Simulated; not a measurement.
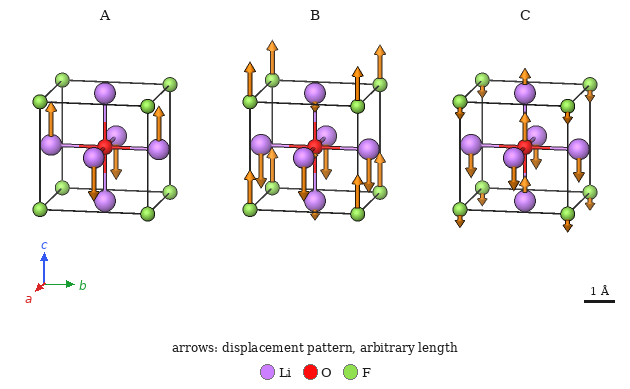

Modes of crystalline Li$_{3}$OF (a generated structure), space group Pm-3m (No. 221), at the zone centre (one member of each degenerate set). The orange arrows give the relative displacements of the atoms. The picture is a ball-and-stick view of the cell of the calculation, seen slightly off an axis. Only the shorter bonds are drawn.

Theory: DFT PBE, scalar-relativistic, plane waves, PAW.

Frequencies are those without the non-analytic (LO–TO) term.

Q: Give the symmetry species and the selection rules of each.

A: A is T₂u, silent by symmetry (neither infrared- nor Raman-active) (39 cm⁻¹). B is T₁u, infrared-active by symmetry (178i cm⁻¹). C is T₁u, infrared-active by symmetry (405 cm⁻¹). The crystal has a centre of inversion, so no mode is both.

The PBE phonon run behind this took 36 s on one thread (processor not recorded). The program was a development build.
